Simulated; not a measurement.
# GaP (slab): what the fields show

```yaml
crystal:
  lattice:
    - [3.88121, 0.00000, 0.00000]
    - [-1.94060, 3.36122, 0.00000]
    - [0.00000, 0.00000, 18.29361]
  atoms:
    - { symbol: Ga, position: [0.33333, 0.66667, 0.26768] }
    - { symbol: P, position: [0.66667, 0.33333, 0.24599] }
    - { symbol: Ga, position: [0.00000, 0.00000, 0.50147] }
    - { symbol: P, position: [0.33333, 0.66667, 0.47977] }
```

A point of a scan over the structure, not its minimum; PAW files of the earlier set (soft_1).

Level of theory: DFT PBE+D3(BJ), scalar-relativistic, plane waves, PAW.

Core electrons are frozen (PAW), and the valence fields are smoothed inside the atomic spheres.

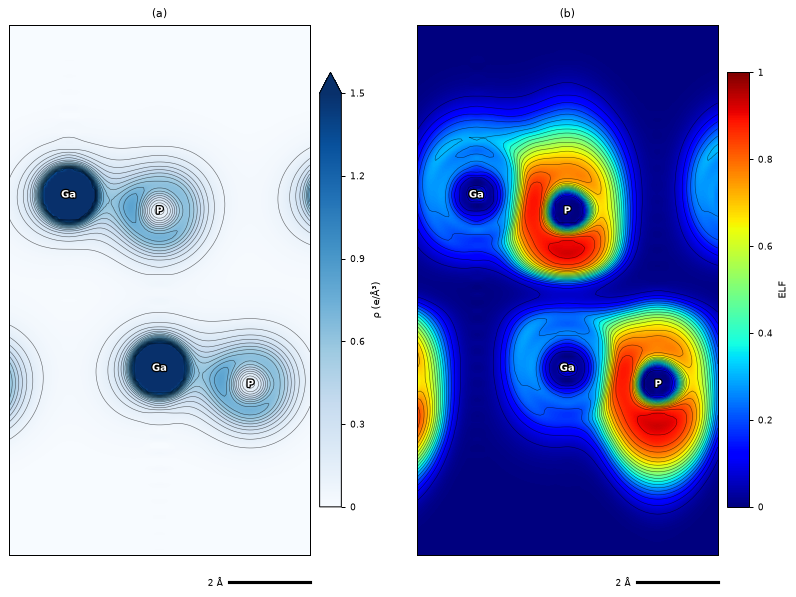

Figure 1. (a) valence electron density; (b) electron localisation function on the (110) plane of the calculation cell, a cut from vacuum to vacuum.

**Interpret the plot.**

- Atoms in the plane: Ga and P.
- Ga–P (2.28 Å): the density is about 0.62 e/Å³ at the midpoint; the ELF peaks at about 0.90 in the valence shell of P, 0.9 Å from its nucleus, and is about 0.75 at the midpoint.
- The density dies away to nearly zero in the vacuum.
- The ELF also peaks beside P, away from the bonds: lone-pair regions.

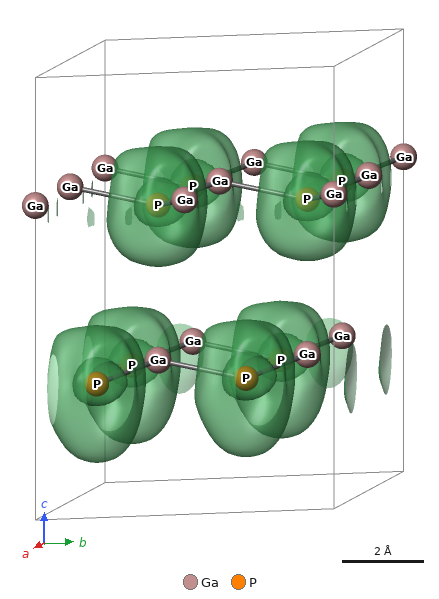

Figure 2. Isosurface of the ELF at 0.65 (green), seen slightly off an axis. Core shells and regions of very low density are left out. Sticks mark near contacts.

**Where are the electrons localised?**

The surface consists of two regions on P in which the atom's valence shell and bonds are merged, counted in one cell of 4 atoms. Counts are for one cell; the picture repeats the cell along the surface.

**Metal or insulator at this level of theory?**

It is gapped, with a Kohn–Sham gap of 0.78 eV on the k-point mesh (the band edges may lie off the mesh, which would make the gap smaller).

Cost: the PBE+D3(BJ) single point behind this (4 atoms in its input) took 16 s of wall time on one thread of Arm Neoverse N1, with a peak memory of 0.38 GiB. The command was `dft run input.yaml --threads 1 --pin off --max-ram 3072MiB --backend cpu --events-out ev --progress --plain --runs-dir out`. The host was shared with other jobs. The program was a development build.
